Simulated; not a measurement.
# Converging the field response of a ZnF2 (110) film, part 3 of 3

Aim: a convergence study of the equivalent conductor thickness of a ZnF2 (110) film, with the cost of each setting.

Plane-wave DFT, PBE, built-in PAW (the session's first sound run).

So far, equivalent conductor thickness p/(ε₀AE) (Å): step 2 (run, setting first choice) 6.27; step 15 (run, box 27.3 Å (run 7)) 6.27; step 16 (single point, box 27.3 Å (run 4)) 6.25; step 17 (run, box 27.3 Å (run 8)) 6.27; step 18 (run, box 27.3 Å (run 9)) 6.27.

## 19. Single point, box 27.3 Å (run 5)

This step: plane-wave DFT, LDA, built-in PAW.

File input.yaml:

```yaml
crystal:
  lattice:
    - [3.134, 0.0, 0.0]
    - [0.0, 6.6524606, 0.0]
    - [0.0, 0.0, 27.2735300728]
  atoms:
    - { symbol: F, position: [0.0, 0.5, 0.3299902864] }
    - { symbol: Zn, position: [0.0, 0.0, 0.3780418123] }
    - { symbol: Zn, position: [0.5, 0.5, 0.3780418123] }
    - { symbol: F, position: [0.5, 0.803, 0.3780418123] }
    - { symbol: F, position: [0.5, 0.197, 0.3780418123] }
    - { symbol: F, position: [0.0, 0.5, 0.4260933383] }
    - { symbol: F, position: [0.0, 0.0, 0.4519484741] }
    - { symbol: Zn, position: [0.0, 0.5, 0.5] }
    - { symbol: Zn, position: [0.5, 0.0, 0.5] }
    - { symbol: F, position: [0.5, 0.303, 0.5] }
    - { symbol: F, position: [0.5, 0.697, 0.5] }
    - { symbol: F, position: [0.0, 0.0, 0.5480515259] }
    - { symbol: F, position: [0.0, 0.5, 0.5739066617] }
    - { symbol: Zn, position: [0.0, 0.0, 0.6219581877] }
    - { symbol: Zn, position: [0.5, 0.5, 0.6219581877] }
    - { symbol: F, position: [0.5, 0.803, 0.6219581877] }
    - { symbol: F, position: [0.5, 0.197, 0.6219581877] }
    - { symbol: F, position: [0.0, 0.5, 0.6700097136] }
kpoints:
  mp_grid: { grid: [8, 4, 1] }
hamiltonian:
  xc: lda
scf:
  occupations: { method: fixed }
  convergence: { dr2_threshold: 1.0e-10 }
efield:
  axis: 3
  dipole_correction: true
  ramp_position: 0.97
  ramp_width: 0.06
  amplitude: 0.1
output:
  write_potential: true
  write_density: true
  volumetric_format: npy
```

The run is started by

```console
$ dft run input.yaml --threads 4 --pin off --max-ram 6144MiB --backend cpu --events-out ev --progress --plain --runs-dir out
```

Numbers of over 12 decimals in the logs are rounded to 6 here.

Output:

```text
[...]
Crystal: 18 atoms, lattice volume = 568.621 Å³
Basis set: ecut = 420 eV, 11135 PW (Γ)
Bands: 96, of which v1, the nominal top of the filled ones, is band 78 counted from 1 (77 counted from 0)
Symmetry: 4 space group operations
k-points: 15 of 32
[...]
k-point 0: bands = [... 74 lower, -4.4183, -4.2798, -3.8872, -3.5892, -1.3000, -0.7666, 0.6020, 2.5060, ... 14 higher]
  k-point 1: bands = [... 74 lower, -4.3607, -4.2514, -3.8858, -3.5876, -1.0048, -0.5738, 0.7251, 1.8948, ... 14 higher]
  k-point 2: bands = [... 74 lower, -4.3341, -4.1982, -3.8843, -3.5860, -0.6181, -0.3022, 0.8169, 1.3622, ... 14 higher]
  k-point 14: bands = [... 74 lower, -4.2489, -4.2412, -4.1290, -3.8894, 1.4938, 1.7932, 3.8516, 3.9054, ... 14 higher]
[key lines of the parts left out:]
SCF converged after 15 iterations
Free energy (F): -29008.358751 eV
Fermi energy:    -3.586016 eV
Dipole field:    D = 0.023246 V/Å  (p = 0.073049 e·Å, saw-weighted, corrected)
```

The job ended after 18 s (4 threads of Intel Xeon Platinum 8559C (Emerald Rapids), shared host; peak memory 1.8 GiB; 69 s of CPU time).

The dipole corresponds to a conductor 6.340 Å thick, +1.18 % from the first choice, at 1.0 times its CPU time.

## 20. Run, box 27.3 Å (run 10)

This step: plane-wave DFT, r2SCAN, built-in PAW.

input.yaml: that of step 19 with these lines changed.

```diff
@@ -27,3 +27,3 @@
 hamiltonian:
-  xc: lda
+  xc: r2scan
 scf:
```

Output:

```text
[...]
Crystal: 18 atoms, lattice volume = 568.621 Å³
Basis set: ecut = 500 eV, 14457 PW (Γ), exchange–correlation on 96×200×800 points (64 copies of the dense FFT grid, shifted against one another)
Bands: 96, of which v1, the nominal top of the filled ones, is band 78 counted from 1 (77 counted from 0)
Symmetry: 4 space group operations
k-points: 15 of 32
[...]
k-point 0: bands = [... 74 lower, -4.3460, -4.3136, -3.8588, -3.5311, -0.5284, -0.0251, 1.3947, 3.4525, ... 14 higher]
  k-point 1: bands = [... 74 lower, -4.3571, -4.2292, -3.8576, -3.5297, -0.2534, 0.1682, 1.5322, 2.7982, ... 14 higher]
  k-point 2: bands = [... 74 lower, -4.3591, -4.1573, -3.8564, -3.5284, 0.0945, 0.4348, 1.6900, 2.2004, ... 14 higher]
  k-point 14: bands = [... 74 lower, -4.2277, -4.2154, -4.1631, -3.8613, 2.2874, 2.6197, 4.9202, 4.9652, ... 14 higher]
[key lines of the parts left out:]
SCF converged after 12 iterations
Free energy (F): -29680.800589 eV
Fermi energy:    -3.528368 eV
Dipole field:    D = 0.022007 V/Å  (p = 0.069153 e·Å, saw-weighted, corrected)
```

Elapsed: 30 s, on 4 threads; peak memory 2.9 GiB.

The dipole corresponds to a conductor 6.002 Å thick, -4.22 % from the first choice, at 1.8 times its CPU time.

## 21. Run, box 27.3 Å (run 11)

This step: plane-wave DFT, PBE, norm-conserving.

input.yaml: that of step 20 with these lines changed.

```diff
@@ -27,3 +27,4 @@
 hamiltonian:
-  xc: r2scan
+  xc: pbe
+  pseudopotentials: { kind: nc }
 scf:
```

Output:

```text
[...]
Crystal: 18 atoms, lattice volume = 568.621 Å³
Basis set: ecut = 1320 eV, 61889 PW (Γ)
Bands: 123, of which v1, the nominal top of the filled ones, is band 102 counted from 1 (101 counted from 0)
Symmetry: 4 space group operations
k-points: 15 of 32
[...]
k-point 0: bands = [... 98 lower, -3.3826, -3.2318, -2.8872, -2.5790, -0.1063, 0.3989, 1.7909, 3.7385, ... 17 higher]
  k-point 1: bands = [... 98 lower, -3.3215, -3.2169, -2.8858, -2.5775, 0.1775, 0.5926, 1.9257, 3.1285, ... 17 higher]
  k-point 2: bands = [... 98 lower, -3.2848, -3.1817, -2.8844, -2.5760, 0.5405, 0.8613, 2.0604, 2.5786, ... 17 higher]
  k-point 14: bands = [... 98 lower, -3.2576, -3.2282, -3.0864, -2.8781, 2.6693, 2.9772, 5.1239, 5.1717, ... 17 higher]
[key lines of the parts left out:]
SCF converged after 13 iterations
Free energy (F): -42334.802480 eV
Fermi energy:    -2.576019 eV
Dipole field:    D = 0.022969 V/Å  (p = 0.072177 e·Å, saw-weighted, corrected)
```

Run time: 1.9 min. Hardware: 4 threads; peak memory 4 GiB; 6.9 min of CPU time.

The dipole corresponds to a conductor 6.264 Å thick, -0.03 % from the first choice, at 6.3 times its CPU time.

## 22. Single point, box 27.3 Å (run 6)

This step: plane-wave DFT, PBE, JTH PAW.

input.yaml: that of step 21 with these lines changed.

```diff
@@ -28,3 +28,3 @@
   xc: pbe
-  pseudopotentials: { kind: nc }
+  pseudopotentials: { kind: paw, source: jth }
 scf:
```

Output:

```text
[...]
k-point 0: bands = [... 74 lower, -3.6945, -3.5872, -3.1803, -2.8708, -0.4862, 0.0182, 1.4104, 3.3598, ... 14 higher]
  k-point 1: bands = [... 74 lower, -3.6542, -3.5451, -3.1790, -2.8693, -0.2047, 0.2103, 1.5440, 2.7538, ... 14 higher]
  k-point 2: bands = [... 74 lower, -3.6395, -3.4831, -3.1777, -2.8679, 0.1551, 0.4779, 1.6787, 2.2037, ... 14 higher]
  k-point 14: bands = [... 74 lower, -3.5402, -3.5328, -3.4366, -3.1840, 2.2696, 2.5816, 4.7362, 4.7938, ... 14 higher]
[key lines of the parts left out:]
SCF converged after 13 iterations
Free energy (F): -29611.870716 eV
Fermi energy:    -2.867905 eV
Dipole field:    D = 0.022845 V/Å  (p = 0.071787 e·Å, saw-weighted, corrected)
```

The job ended after 2.2 min (4 threads; peak memory 4.9 GiB; 7.9 min of CPU time).

The dipole corresponds to a conductor 6.231 Å thick, -0.57 % from the first choice, at 7.2 times its CPU time.

## 23. The series together

Times are for 4 threads of Intel Xeon Platinum 8559C (Emerald Rapids), shared host. The series side by side:

| no. | setting | equivalent conductor thickness p/(ε₀AE) (Å) | time | memory (GiB) |
| --- | --- | --- | --- | --- |
| 1 | first choice | 6.266 | 17 s | 1.8 |
| 2 | cutoff 250 eV | 6.134 | 7.5 s | 1.1 |
| 3 | cutoff 330 eV | 6.255 | 11 s | 1.4 |
| 4 | cutoff 600 eV | 6.266 | 31 s | 2.8 |
| 5 | mesh 1x1 | 6.861 | 1.7 s | 0.61 |
| 6 | mesh 2x1 | 6.378 | 2.5 s | 0.92 |
| 7 | mesh 4x2 | 6.269 | 6 s | 1.3 |
| 8 | mesh 16x8 | 6.266 | 54 s | 3.0 |
| 9 | vacuum 10 Å | 6.266 | 12 s | 1.4 |
| 10 | vacuum 14 Å | 6.267 | 15 s | 1.6 |
| 11 | vacuum 26 Å | 6.265 | 23 s | 2.3 |
| 12 | field 0.005 V/Å | 6.266 | 17 s | 1.9 |
| 13 | field 0.03 V/Å | 6.266 | 17 s | 1.9 |
| 14 | field 0.3 V/Å | 6.269 | 18 s | 1.9 |
| 15 | SCF threshold 1e-04 eV | 6.249 | 15 s | 1.8 |
| 16 | SCF threshold 1e-06 eV | 6.267 | 15 s | 1.8 |
| 17 | SCF threshold 1e-08 eV | 6.266 | 16 s | 1.9 |
| 18 | LDA, built-in PAW (420 eV) | 6.340 | 18 s | 1.8 |
| 19 | r2SCAN, built-in PAW (500 eV) | 6.002 | 30 s | 2.9 |
| 20 | PBE, norm-conserving (1320 eV) | 6.264 | 1.9 min | 4.0 |
| 21 | PBE, JTH PAW (1500 eV) | 6.231 | 2.2 min | 4.9 |

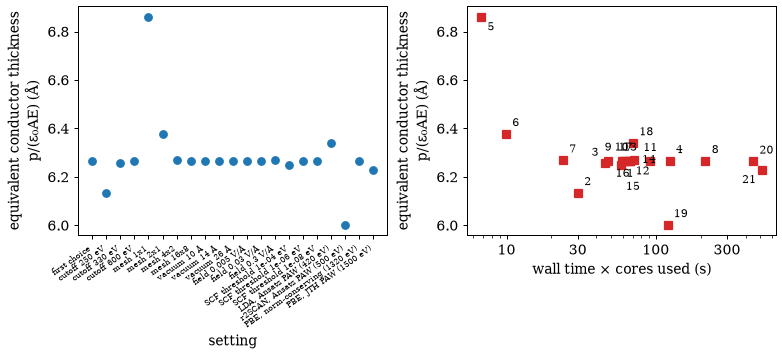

The series as plots; the last panel sets the first result against cost, with the runs numbered as in the table.

## 24. Summary of results

```json
{
  "equivalent conductor thickness, first choice": "6.266 Å",
  "equivalent conductor thickness, cutoff 250 eV": "6.134 Å",
  "equivalent conductor thickness, cutoff 600 eV": "6.266 Å",
  "equivalent conductor thickness, mesh 1x1": "6.861 Å",
  "equivalent conductor thickness, mesh 2x1": "6.378 Å",
  "equivalent conductor thickness, vacuum 26 Å": "6.265 Å",
  "equivalent conductor thickness, LDA, built-in PAW (420 eV)": "6.340 Å",
  "equivalent conductor thickness, r2SCAN, built-in PAW (500 eV)": "6.002 Å"
}
```

The first choice gives 6.27 Å. Numerical settings off by more than 1 % against it: cutoff 250 eV (-2.1 %), mesh 1x1 (+9.5 %) and mesh 2x1 (+1.8 %). The cheapest single change that stays within 0.5 % is mesh 4x2, at 34 % of the CPU time. Functionals and files move it by +1.2 % (LDA, built-in PAW (420 eV)), -4.2 % (r2SCAN, built-in PAW (500 eV)), under 0.1 % (PBE, norm-conserving (1320 eV)) and -0.6 % (PBE, JTH PAW (1500 eV)). The film is symmetric and its atoms are held, so the dipole is the electronic response to the field alone. Times of a few seconds on a shared host rank the settings only roughly. In 1 run of the series (cutoff 250 eV) the program warns that electrons reach the sawtooth's ramp, which makes dipole and work function less sure.

[Logs are printed without paths, hosts, clocks, repeated set-up lines and the standing remarks that a program may print on its own settings, such as how far it seeks lower states.]

[Hosts, paths, dates, database ids (printed as entryN), source tags and the programs' standing remarks are cut or masked in the printed files.]

[Maps of the electrostatic potential energy from the program leave out the sawtooth potential of an applied field or a dipole correction, so their vacuum need not be flat; planar profiles and work functions include it.]
